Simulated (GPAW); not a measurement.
# Monolayer HfSeS: density minus free atoms

Monolayer HfSeS (HfS₂ with one face made of Se), with a = 3.714 Å in the plane. Plotted is the PBE density from GPAW (a 600 eV cutoff and 8 × 8 × 1 k-points) minus the superposed densities of free spherical atoms, in a plane that holds the shortest Hf–S distance. The geometry is the one relaxed with PBE. Red marks more electrons than in the free atoms, blue fewer; grey discs hide the 0.65 Å about each nucleus in or near the plane.

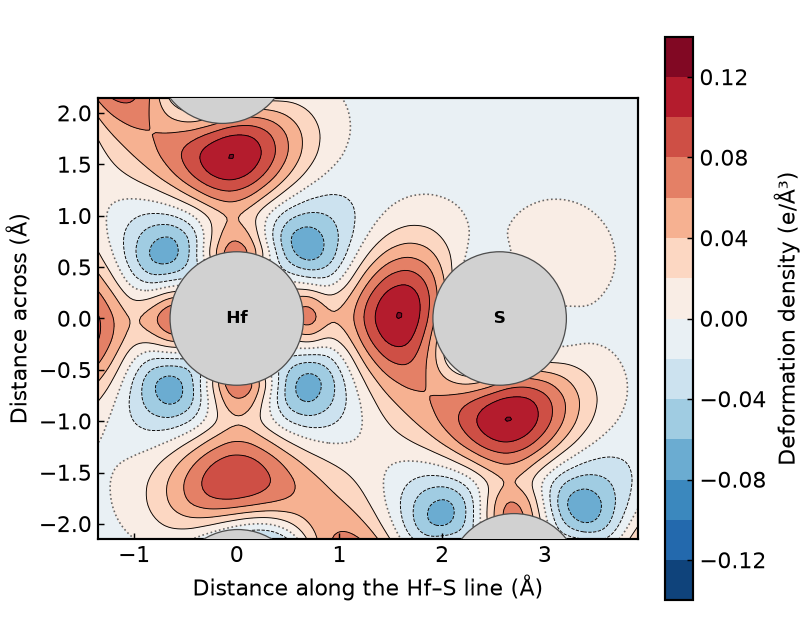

Hf and S are 2.56 Å apart. Along the line between them the deformation density peaks 0.96 Å from S, at 0.128 e/Å³; halfway it is 0.093 e/Å³. This pile-up between the nuclei is the sign of a covalent bond. Counted over the region closer to an atom than to any other, the charges are S −0.24 e, Se −0.19 e and Hf +0.43 e (positive where electrons were lost).

Unless a measurement is named, the values are calculated.

Run time: 11 s on 4 MPI ranks of Arm Neoverse V1, shared host (GPAW, SCF and density, PBE, HfSeS, 3 atoms, k-mesh 8×8×1, cutoff 600 eV).
